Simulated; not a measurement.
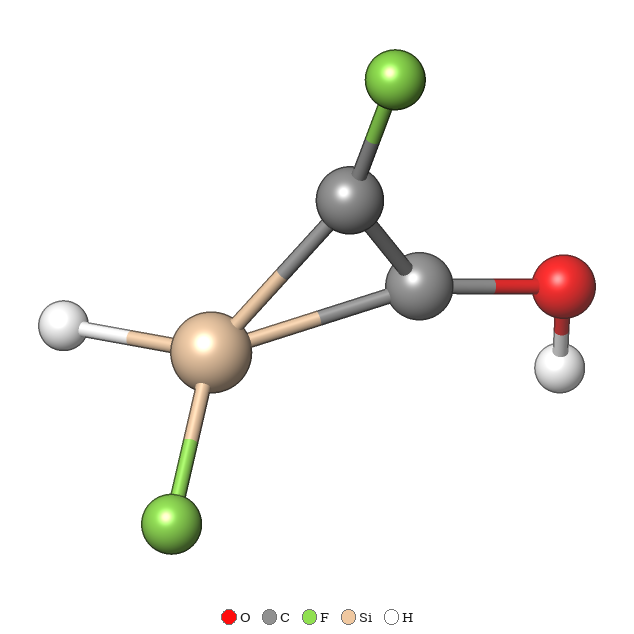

The geometry was computed by an optimisation with PBE-D4/def2-SVP. No frequency run is at hand to confirm it as a minimum.

Draw it as a skeletal formula.

SMILES: OC1=C(F)[Si@@H]1F

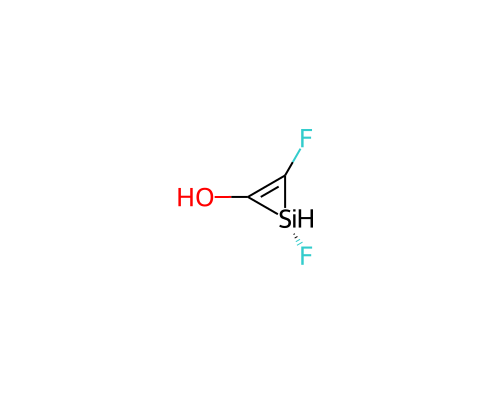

The calculation behind this (8 atoms in its input) took 15 s of wall time on 4 threads of Arm Neoverse V1. The host was shared, and the program was a development build.
